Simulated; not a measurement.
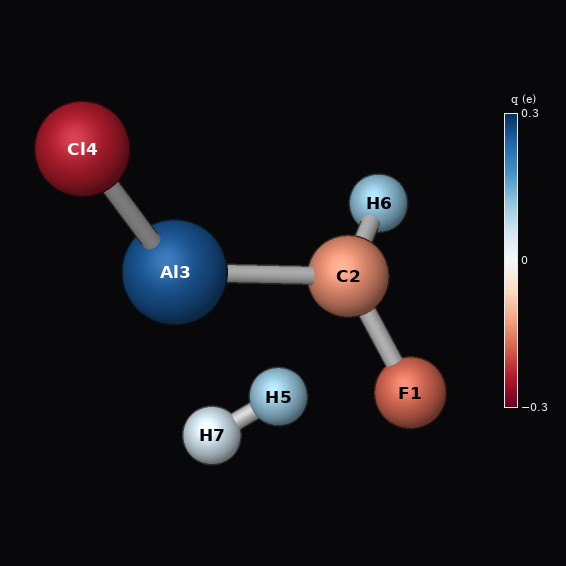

Atoms are coloured by their Mulliken charges. The computed structure is the end point of a PBE0-D4/def2-TZVP optimisation. No frequency run is at hand to confirm it as a minimum. Level of theory: RKS PBE0-D4/def2-TZVP.

**Which atom carries the highest charge (most positive or least negative)?**

Al3 (0.26 e).

**And the lowest?**

Cl4 (−0.24 e).

Give the Mulliken charges atom by atom.

```json
{"atom": "F1", "value (e)": "−0.17"}
{"atom": "C2", "value (e)": "−0.14"}
{"atom": "Al3", "value (e)": "0.26"}
{"atom": "Cl4", "value (e)": "−0.24"}
{"atom": "H5", "value (e)": "0.11"}
{"atom": "H6", "value (e)": "0.12"}
{"atom": "H7", "value (e)": "0.05"}
```

Mulliken values depend strongly on the basis set and can even reverse the polarity of a bond.

Run time: the PBE0-D4/def2-TZVP run behind this (7 atoms in its input) took 27 s of wall time on 2 threads of Arm Neoverse V2. The host was shared, so the time is rough. The program was a development build.
